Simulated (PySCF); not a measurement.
## Run report: C$_{4}$H$_{7}$NO, excited-state calculation

- system: C$_{4}$H$_{7}$NO (n-methylacrylamide)
- method: TDDFT PBE0/def2-SVPD, vertical, gas phase, core orbitals frozen in the response (PySCF 2.14.0)

The geometry comes from this level: GFN2-xTB.

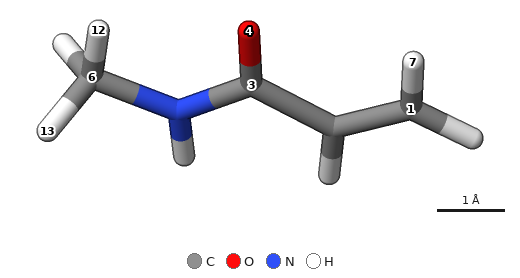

Figure 1. The input geometry (stick view, seen at a tilt; atoms are numbered from 1 in the order of the input).

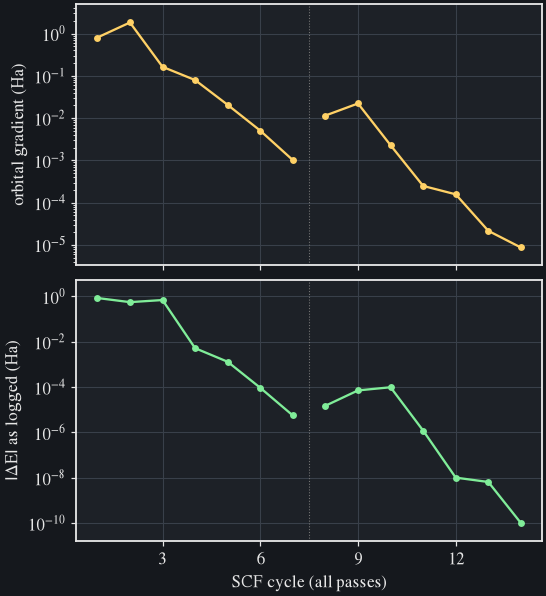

Figure 2. Convergence of the self-consistent field: orbital gradient and size of the energy change against the SCF cycle. The dotted line marks the change from a coarse to the final integration grid. The first 7 cycles use a coarse grid, the final grid takes over at cycle 8, and the field converges after 14 cycles in all.

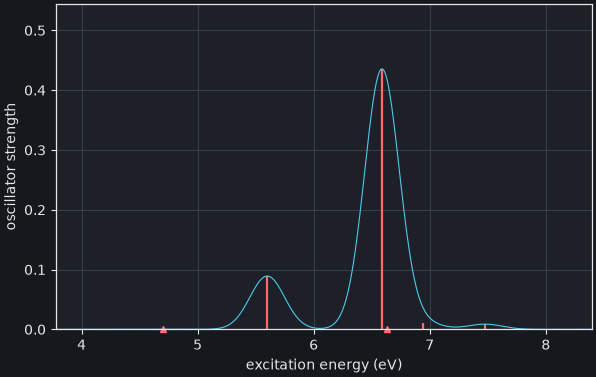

Figure 3. Computed excitations as sticks (degenerate states added up, dark ones marked on the axis), with a Gaussian envelope of 0.35 eV full width at half maximum, scaled to the tallest. Of the 6 states the lowest lies at 4.70 eV (f = 0.000); the strongest line is at 6.59 eV, or 188 nm (f = 0.436).

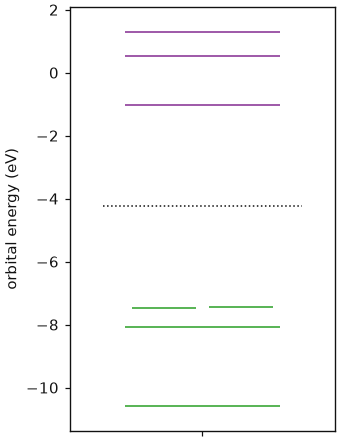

Figure 4. Orbital energies near the frontier; the dotted line parts filled from empty levels, and levels within 0.02 eV of each other stand side by side. Highest filled −7.45 eV, lowest empty −1.03 eV, 6.42 eV apart.

These pictures come from the run below.

### Input file
```
{"job": {"kind": "uv", "xc": "PBE0", "basis": "def2-SVPD", "nstates": 6, "ntriplets": 2}, "charge": 0, "multiplicity": 1}
C      2.386924     0.319179     1.018571
C      1.484712     0.240609     0.052823
C      0.055284    -0.016579     0.366231
O     -0.367436    -0.166376     1.495962
N     -0.745121    -0.069081    -0.728626
C     -2.162846    -0.310112    -0.642053
H      2.080260     0.194454     2.044409
H      3.430343     0.503794     0.828584
H      1.749683     0.360853    -0.989080
H     -0.348481     0.060513    -1.645139
H     -2.725695     0.526976    -1.060874
H     -2.407485    -0.418066     0.413663
H     -2.434528    -1.225678    -1.172200
```

The first line tells a small driver script what to run in PySCF; the rest is the geometry in Å.

Command:
```bash
OMP_NUM_THREADS=1 python <driver script> task.json out
```

### What the program printed
```
coarse grid: 10832 points
cycle   1  E = -285.8986856285  dE =  8.570e-01  |g| = 8.071e-01  |ddm| = 5.486e+00
cycle   2  E = -285.3358883980  dE =  5.628e-01  |g| = 1.830e+00  |ddm| = 5.712e+00
cycle   3  E = -286.0328554139  dE = -6.970e-01  |g| = 1.636e-01  |ddm| = 4.765e+00
cycle   4  E = -286.0380959545  dE = -5.241e-03  |g| = 7.960e-02  |ddm| = 2.977e-01
cycle   5  E = -286.0394115161  dE = -1.316e-03  |g| = 2.060e-02  |ddm| = 9.526e-02
cycle   6  E = -286.0395051491  dE = -9.363e-05  |g| = 5.056e-03  |ddm| = 3.326e-02
cycle   7  E = -286.0395107781  dE = -5.629e-06  |g| = 1.017e-03  |ddm| = 9.138e-03
final grid: 104640 points
cycle   8  E = -286.0831149663  dE = -1.511e-05  |g| = 1.153e-02  |ddm| = 1.174e-01
cycle   9  E = -286.0830431819  dE =  7.178e-05  |g| = 2.222e-02  |ddm| = 4.328e-02
cycle  10  E = -286.0831421396  dE = -9.896e-05  |g| = 2.286e-03  |ddm| = 3.112e-02
cycle  11  E = -286.0831433495  dE = -1.210e-06  |g| = 2.491e-04  |ddm| = 3.387e-03
cycle  12  E = -286.0831433597  dE = -1.019e-08  |g| = 1.576e-04  |ddm| = 5.860e-04
cycle  13  E = -286.0831433663  dE = -6.560e-09  |g| = 2.159e-05  |ddm| = 2.548e-04
cycle  14  E = -286.0831433664  dE = -1.016e-10  |g| = 8.713e-06  |ddm| = 4.554e-05
converged SCF energy = -286.0831433664

Static polarisability (au): isotropic 62.728, principal 42.164 57.571 88.448

Singlet excitations
state   eV       nm        f      main configurations
  1   4.7001    263.8   0.00001   H-1->L 0.97
  2   5.5996    221.4   0.08934   H->L 0.95
  3   6.5880    188.2   0.43557   H-2->L 0.94
  4   6.6336    186.9   0.00037   H->L+1 0.96
  5   6.9396    178.7   0.01072   H-1->L+1 0.97
  6   7.4760    165.8   0.00869   H-2->L+1 0.86

Triplet excitations (Tamm-Dancoff, eV): 3.9574 4.3542
```

### Summary

| quantity | value |
| --- | --- |
| outcome | converged |
| total energy | −286.083143 hartree |
| HOMO | −7.45 eV |
| LUMO | −1.03 eV |
| dipole moment | 3.64 D |
| mean polarisability | 62.73 a.u. |
| lowest singlet excitation | 4.70 eV |
| hardware | 1 CPU thread, shared host |
| wall time | 13 s |
| peak memory | 0.74 GiB |

Hardware used: one thread of AMD EPYC 9R14. The machine was shared with other jobs.
